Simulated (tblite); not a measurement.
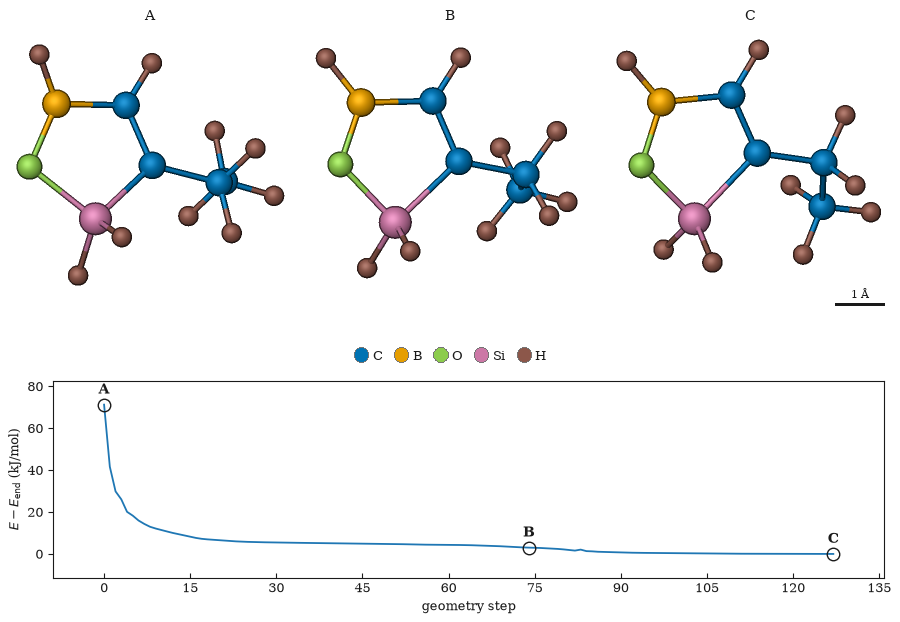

Frames of a relaxation of C4H9BOSi, marked on the history of the run. Style: ball-and-stick. Shown from a free direction.

Computed with GFN2-xTB geometry optimisation, gas phase in tblite 0.8.0. 

Describe the path.

The energy falls by 71.3 kJ/mol in 127 geometry steps. An H atom moves most after the best rigid fit: 1.23 Å. By element the largest moves are H 1.23 Å, C 0.54 Å, Si 0.47 Å, B 0.39 Å, O 0.25 Å. Among the contacts that change: B–O 1.473 → 1.355 Å, C–Si 1.817 → 1.898 Å, O–Si 1.727 → 1.650 Å, C–H 1.116 → 1.087 Å. Among the angles between lasting bonds that change: B–O–Si 102.2° → 115.2°, C–B–H 117.9° → 128.5°, C–Si–O 100.4° → 92.9°. Among other motions, torsion angles change about C–C by about 65°, B–O by about 20°. Cost: 0.66 s on 1 thread of Arm Neoverse V2, on a shared host. From step 0 to 74: an H atom moves most (0.53 Å), energy −68.2 kJ/mol. From step 74 to 127: H atoms move most (0.78 Å), energy −3.03 kJ/mol.
